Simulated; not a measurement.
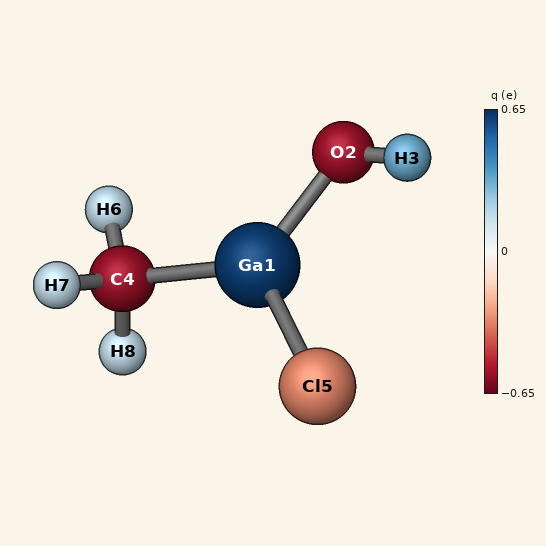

Atoms are coloured by their Mulliken charges. Computed geometry: PBE0-D4/def2-TZVP optimisation. Method: RKS PBE0-D4/def2-TZVP.

> Which atom carries the highest charge (most positive or least negative)?

Ga1 (0.62 e).

> And the lowest?

C4 (−0.56 e).

List the Mulliken charges.

```csv
atom,value (e)
Ga1,0.62
O2,−0.55
H3,0.32
C4,−0.56
Cl5,−0.31
H6,0.16
H7,0.16
H8,0.16
```

Mulliken values depend strongly on the basis set and can even reverse the polarity of a bond.

The PBE0-D4/def2-TZVP relaxation behind this (8 atoms in its input) took 21 s (wall time) on one NVIDIA H100 GPU, with 4 threads (processor not recorded). The GPU was shared with other jobs. The program was a development build.
